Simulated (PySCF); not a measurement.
# C₆H₄SSe: a tour of settings

Which settings matter for C₆H₄SSe (`c1cc2[se]ccc2s1`)?

Programs: PySCF 2.14.0, with density-fitted response routines of our own. Each step states its level of theory. These are calculated values for one molecule, in the gas phase or a continuum, unless marked as measured. Atoms are numbered from 0 throughout.

### Step 1. The starting structure

12 atoms, charge 0, multiplicity 1; geometry from: GFN2-xTB.

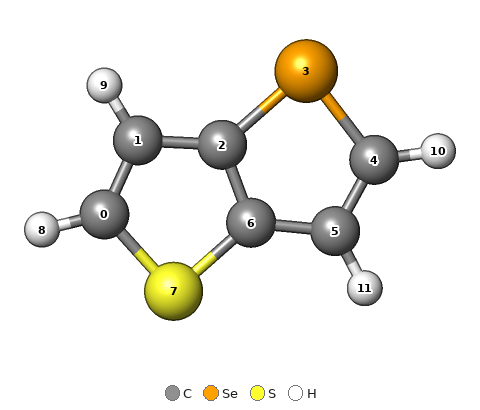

The starting geometry (carbon grey, selenium orange, sulfur yellow, hydrogen white), atoms numbered.

### Step 2. Ultraviolet spectrum: PBE0/pcSseg-1

Job settings and geometry (Å):

```
{"job": {"kind": "uv", "xc": "PBE0", "basis": "pcSseg-1", "nstates": 1, "ntriplets": 5, "tda": true, "scf": {"level_shift": 0.3, "aux": "def2-universal-jkfit"}}, "charge": 0, "multiplicity": 1}
C     -2.222849    -0.394336    -0.330169
C     -1.685095     0.550748     0.480284
C     -0.273795     0.516127     0.442406
Se     1.108831     1.469421     1.256179
C      2.272620     0.362536     0.298516
C      1.641324    -0.548726    -0.482668
C      0.233951    -0.463504    -0.403329
S     -1.041894    -1.349602    -1.159584
H     -3.260366    -0.602527    -0.503198
H     -2.261123     1.236917     1.074985
H      3.335582     0.486985     0.401442
H      2.154015    -1.264724    -1.100891
```

Method: TDA PBE0/pcSseg-1, vertical, gas phase, core orbitals frozen in the response.

Launch:

```sh
$ OMP_NUM_THREADS=1 python probes_run.py task.json out
```

The driver reads the jobs from task.json and runs them one after another.

What it wrote:

```text
final grid: 113560 points
cycle   1  E = -3029.7142840862  dE =  7.219e-01  |g| = 6.985e-01  |ddm| = 3.917e+00
cycle   2  E = -3029.7598851765  dE = -4.560e-02  |g| = 3.327e-01  |ddm| = 6.346e-01
cycle   3  E = -3029.7706301649  dE = -1.074e-02  |g| = 5.549e-02  |ddm| = 3.073e-01
cycle   4  E = -3029.7712341089  dE = -6.039e-04  |g| = 2.110e-02  |ddm| = 1.062e-01
cycle   5  E = -3029.7713744061  dE = -1.403e-04  |g| = 8.111e-03  |ddm| = 3.986e-02
cycle   6  E = -3029.7713990126  dE = -2.461e-05  |g| = 2.567e-03  |ddm| = 1.853e-02
cycle   7  E = -3029.7714026530  dE = -3.640e-06  |g| = 1.058e-03  |ddm| = 8.046e-03
cycle   8  E = -3029.7714033220  dE = -6.690e-07  |g| = 3.445e-04  |ddm| = 3.361e-03
cycle   9  E = -3029.7714034324  dE = -1.103e-07  |g| = 1.741e-04  |ddm| = 1.362e-03
cycle  10  E = -3029.7714034571  dE = -2.473e-08  |g| = 6.707e-05  |ddm| = 5.778e-04
cycle  11  E = -3029.7714034623  dE = -5.194e-09  |g| = 3.344e-05  |ddm| = 2.536e-04
cycle  12  E = -3029.7714034635  dE = -1.243e-09  |g| = 1.768e-05  |ddm| = 1.143e-04
cycle  13  E = -3029.7714034638  dE = -2.974e-10  |g| = 9.562e-06  |ddm| = 5.333e-05
level shift removed, Fock matrix diagonalised once more
converged SCF energy = -3029.7714034638

Static polarisability (au): isotropic 95.082, principal 43.938 104.499 136.808

Singlet excitations
state   eV       nm        f      main configurations
  1   4.9570    250.1   0.26838   H->L 0.68, H-1->L 0.22

Triplet excitations (Tamm-Dancoff, eV): 3.1853 3.8404 4.5455 4.6520 4.8873
```

Run time: 22 s. Hardware: 1 thread of Arm Neoverse V2, shared host; peak memory 0.81 GiB.

The orbitals next to the gap, with their largest atomic shares:

```
orbital     eV                       atoms
 HOMO−3  -9.52  Se3 42 %, S7 25 %, C2 10 %
 HOMO−2  -8.08  S7 26 %, C1 19 %, Se3 18 %
 HOMO−1  -6.64  Se3 31 %, S7 18 %, C6 17 %
   HOMO  -6.33  C0 18 %, C4 17 %, Se3 15 %
   LUMO  -0.97  C4 22 %, C0 20 %, Se3 12 %
 LUMO+1   0.01  Se3 58 %, C2 12 %, C4 11 %
 LUMO+2   0.72   C1 24 %, C5 20 %, C0 16 %
```

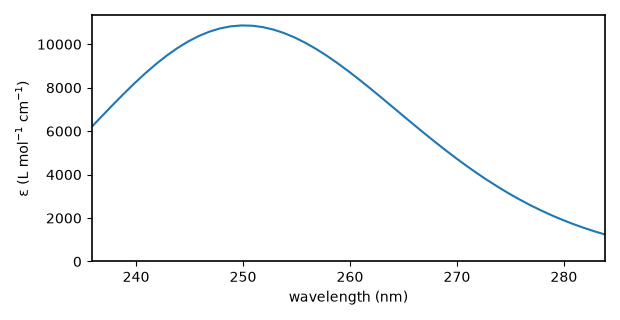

Absorption spectrum: each of the 1 states is a Gaussian band of 0.4 eV half-width at 1/e. Beyond the last state computed it falls off for lack of states.

Ground-state properties from the same run:

```
           property  computed
  dipole moment (D)      0.17
polarisability (Å³)     14.09
 HOMO–LUMO gap (eV)      5.36
      −ε(HOMO) (eV)      6.33
```

### Step 3. Shielding tensors: B97-2/pcSseg-1

Same as in step 2 but for these lines:

```diff
@@ -1,2 +1,2 @@
-{"job": {"kind": "uv", "xc": "PBE0", "basis": "pcSseg-1", "nstates": 1, "ntriplets": 5, "tda": true, "scf": {"level_shift": 0.3, "aux": "def2-universal-jkfit"}}, "charge": 0, "multiplicity": 1}
+{"job": {"kind": "nmr", "xc": "B97-2", "basis": "pcSseg-1", "pop": true}, "charge": 0, "multiplicity": 1}
 C     -2.222849    -0.394336    -0.330169
```

With the program's defaults for keys left out, this is: GIAO B97-2/pcSseg-1 NMR shielding, non-relativistic, gas phase.

What it wrote:

```text
coarse grid: 54616 points
cycle   1  E = -3031.0057368240  dE =  6.558e-01  |g| = 6.842e-01  |ddm| = 4.146e+00
cycle   2  E = -3030.9692305702  dE =  3.651e-02  |g| = 6.257e-01  |ddm| = 9.748e-01
cycle   3  E = -3031.0303083901  dE = -6.108e-02  |g| = 2.376e-01  |ddm| = 8.375e-01
cycle   4  E = -3031.0444036108  dE = -1.410e-02  |g| = 7.700e-02  |ddm| = 3.310e-01
cycle   5  E = -3031.0458352114  dE = -1.432e-03  |g| = 1.851e-02  |ddm| = 8.770e-02
cycle   6  E = -3031.0459326680  dE = -9.746e-05  |g| = 3.014e-03  |ddm| = 2.266e-02
cycle   7  E = -3031.0459339822  dE = -1.314e-06  |g| = 1.754e-03  |ddm| = 4.097e-03
final grid: 113560 points
cycle   8  E = -3031.0458876765  dE =  1.578e-06  |g| = 2.983e-03  |ddm| = 4.902e-03
cycle   9  E = -3031.0458815720  dE =  6.105e-06  |g| = 5.531e-03  |ddm| = 8.253e-03
cycle  10  E = -3031.0458899930  dE = -8.421e-06  |g| = 6.597e-04  |ddm| = 5.605e-03
cycle  11  E = -3031.0458901110  dE = -1.180e-07  |g| = 4.652e-05  |ddm| = 7.277e-04
cycle  12  E = -3031.0458901114  dE = -4.152e-10  |g| = 1.917e-05  |ddm| = 5.599e-05
converged SCF energy = -3031.0458901114

GIAO shielding tensors (ppm)
atom      isotropic    diamagn.    paramagn.     s11        s22        s33       span
  0 C       54.695     260.203    -205.508    -29.365     62.269    131.182    160.547
  1 C       62.621     248.654    -186.032    -17.632     50.104    155.392    173.024
  2 C       37.982     259.400    -221.418    -11.061     15.052    109.954    121.014
  3 Se    1241.779    2996.034   -1754.254    856.232   1403.680   1465.426    609.194
  4 C       46.895     257.038    -210.142    -40.778     53.512    127.952    168.730
  5 C       62.290     247.633    -185.343    -19.121     52.422    153.567    172.688
  6 C       41.741     262.477    -220.736     -9.558     26.358    108.424    117.982
  7 S      316.258    1056.380    -740.122    162.536    343.089    443.150    280.614
  8 H       24.578      30.221      -5.643     20.944     25.137     27.652      6.708
  9 H       24.411      30.324      -5.913     19.847     26.487     26.898      7.051
 10 H       24.177      30.120      -5.942     20.546     23.840     28.146      7.600
 11 H       24.420      29.905      -5.485     19.920     25.513     27.827      7.907
```

Wall time 22 s (1 thread of Arm Neoverse V2, shared host); peak memory 0.91 GiB.

The references, computed at this level on geometries of the same kind, shield at (ppm): ¹H TMS 31.82, ¹³C TMS 186.2, ⁷⁷Se Me2Se 1726. Their shielding less the atom's gives the shift. The references are single molecules in the gas phase.

| atoms | environment | σ (ppm) | δ (ppm) |
| --- | --- | --- | --- |
| C2 | ring-fusion aromatic carbon | 38.0 | 148.2 |
| C6 | ring-fusion aromatic carbon | 41.7 | 144.5 |
| C4 | aromatic CH next to the ring selenium | 46.9 | 139.3 |
| C0 | aromatic CH next to the ring sulfur | 54.7 | 131.5 |
| C5 | aromatic CH | 62.3 | 123.9 |
| C1 | aromatic CH | 62.6 | 123.6 |
| H10 | hydrogen on an aromatic CH next to the ring selenium | 24.18 | 7.64 |
| H9 | hydrogen on an aromatic CH | 24.41 | 7.41 |
| H11 | hydrogen on an aromatic CH | 24.42 | 7.40 |
| H8 | hydrogen on an aromatic CH next to the ring sulfur | 24.58 | 7.24 |
| Se3 | selenium bonded to 2 C, in a 5-membered ring | 1242 | 485 |
| S7 | aromatic ring sulfur | 316 | – |

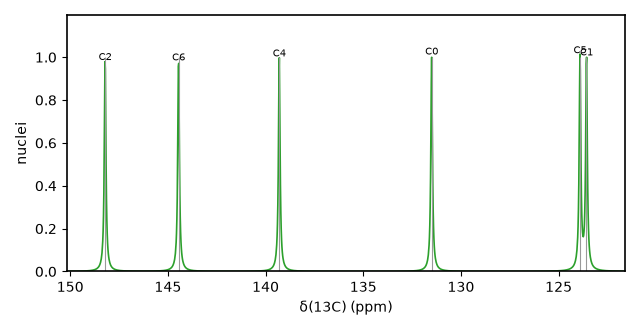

¹³C lines at the computed shifts, without couplings. Lines are broadened to a width of 0.10 ppm (Lorentzian).

Charges from the same density, by scheme (e):

```
atoms  Mulliken    IAO  Hirshfeld  ESP fit
   C0     -0.25  -0.31      -0.08    -0.26
   C1      0.04  -0.18      -0.08    -0.30
   C2     -0.24  -0.19      -0.07     0.01
  Se3      0.25   0.36       0.13     0.10
   C4     -0.22  -0.33      -0.09    -0.38
   C5      0.04  -0.18      -0.08    -0.28
   C6     -0.28  -0.17      -0.05     0.13
   S7      0.30   0.32       0.09     0.01
```

ESP fit charges:

```csv
atom,value (e)
C0,-0.26
C1,-0.30
C2,0.01
Se3,0.10
C4,-0.38
C5,-0.28
C6,0.13
S7,0.01
H8,0.23
H9,0.24
H10,0.27
H11,0.23
```

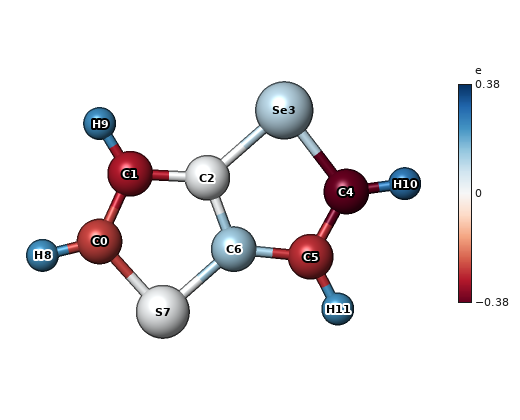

ESP fit charges, as colours on the atoms.

Mayer bond orders: C0–C1 1.59, C1–C2 1.24, C2–Se3 1.10, Se3–C4 1.16, C4–C5 1.61, C5–C6 1.21, C6–S7 1.10, S7–C0 1.14, C6–C2 1.37.

Ring of atoms C0, C1, C2, C6, S7: NICS(0) -11.2, NICS(1) -10.2, NICS(1)zz -23.1 ppm (means of both faces).

Ring of atoms C2, Se3, C4, C5, C6: NICS(0) -10.8, NICS(1) -9.4, NICS(1)zz -20.0 ppm (means of both faces).

### Step 4. NMR shieldings: HSE06/6-311G**

Same as in step 3 but for these lines:

```diff
@@ -1,2 +1,2 @@
-{"job": {"kind": "nmr", "xc": "B97-2", "basis": "pcSseg-1", "pop": true}, "charge": 0, "multiplicity": 1}
+{"job": {"kind": "nmr", "xc": "HSE06", "basis": "6-311G**", "pop": false}, "charge": 0, "multiplicity": 1}
 C     -2.222849    -0.394336    -0.330169
```

Level: GIAO HSE06/6-311G** NMR shielding, non-relativistic, gas phase.

What it wrote:

```text
coarse grid: 54616 points
cycle   1  E = -3030.0440738645  dE = -1.179e+00  |g| = 1.758e+00  |ddm| = 3.625e+00
cycle   2  E = -3029.9666295578  dE =  7.744e-02  |g| = 1.048e+00  |ddm| = 1.032e+00
cycle   3  E = -3030.0059951371  dE = -3.937e-02  |g| = 6.935e-01  |ddm| = 1.255e+00
cycle   4  E = -3030.1048450577  dE = -9.885e-02  |g| = 2.046e-01  |ddm| = 7.851e-01
cycle   5  E = -3030.1154673965  dE = -1.062e-02  |g| = 5.005e-02  |ddm| = 2.187e-01
cycle   6  E = -3030.1161285913  dE = -6.612e-04  |g| = 1.237e-02  |ddm| = 5.933e-02
cycle   7  E = -3030.1161655076  dE = -3.692e-05  |g| = 3.481e-03  |ddm| = 1.111e-02
cycle   8  E = -3030.1161685500  dE = -3.042e-06  |g| = 7.241e-04  |ddm| = 4.095e-03
final grid: 113560 points
cycle   9  E = -3030.1161982368  dE =  3.420e-07  |g| = 1.444e-03  |ddm| = 2.893e-03
cycle  10  E = -3030.1161963781  dE =  1.859e-06  |g| = 3.026e-03  |ddm| = 4.531e-03
cycle  11  E = -3030.1161988175  dE = -2.439e-06  |g| = 3.157e-04  |ddm| = 3.222e-03
cycle  12  E = -3030.1161988418  dE = -2.430e-08  |g| = 5.908e-05  |ddm| = 2.977e-04
cycle  13  E = -3030.1161988426  dE = -8.326e-10  |g| = 1.985e-05  |ddm| = 6.981e-05
converged SCF energy = -3030.1161988426

GIAO shielding tensors (ppm)
atom      isotropic    diamagn.    paramagn.     s11        s22        s33       span
  0 C       57.361     259.563    -202.203    -27.594     65.782    133.894    161.489
  1 C       64.438     252.170    -187.733    -16.400     52.469    157.244    173.643
  2 C       38.326     255.826    -217.500    -11.320     15.324    110.974    122.294
  3 Se    1279.157    2997.327   -1718.171    908.583   1439.280   1489.607    581.025
  4 C       48.723     257.123    -208.400    -40.335     56.127    130.376    170.711
  5 C       64.044     251.519    -187.475    -17.839     54.665    155.307    173.146
  6 C       42.691     261.090    -218.399     -8.749     27.104    109.718    118.467
  7 S      317.398    1054.633    -737.235    165.132    349.209    437.852    272.720
  8 H       24.739      30.270      -5.531     21.102     25.617     27.497      6.395
  9 H       24.696      30.374      -5.678     20.029     26.416     27.643      7.614
 10 H       24.335      29.383      -5.048     20.800     23.976     28.227      7.427
 11 H       24.653      30.119      -5.466     20.153     25.870     27.935      7.782
```

It took 47 s on 1 thread of Arm Neoverse V2, shared host; peak memory 1.1 GiB.

Key values: δ C2 151.4, C6 147.1, C4 141.0, C0 132.4, H10 7.75, H11 7.44 ppm.

[end of part 1 of 2]
